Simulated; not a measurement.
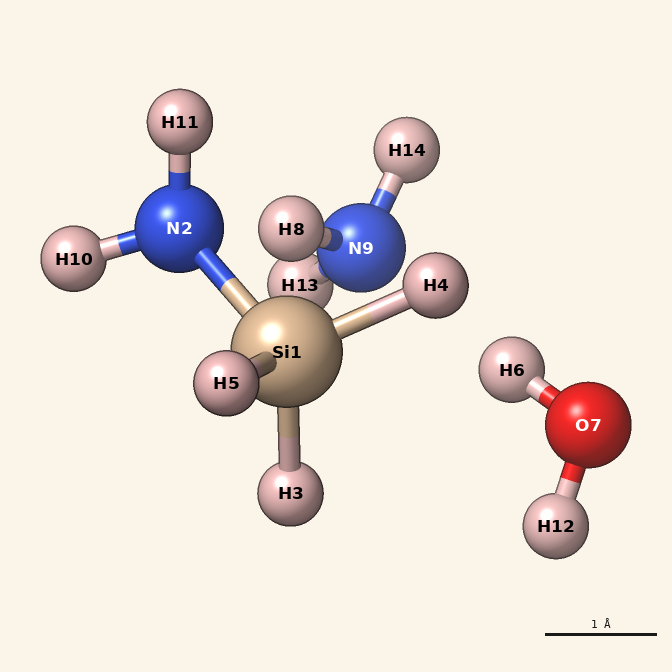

The computed structure is the end point of a PBE0-D4/def2-TZVP optimisation.

Find the hydrogen bonds (donors O, N, F, S or Cl) and give their geometry.

| D–H···A | D–H (Å) | H···A (Å) | angle (°) | kind |
| --- | --- | --- | --- | --- |
| O7–H6···N9 | 0.98 | 1.89 | 173 | intermolecular |
| N9–H8···N2 | 1.02 | 2.21 | 165 | intermolecular |

The PBE0-D4/def2-TZVP run behind this (14 atoms in its input) took 55 s on 8 threads of Arm Neoverse V1. The host was shared with other jobs. The program was a development build.
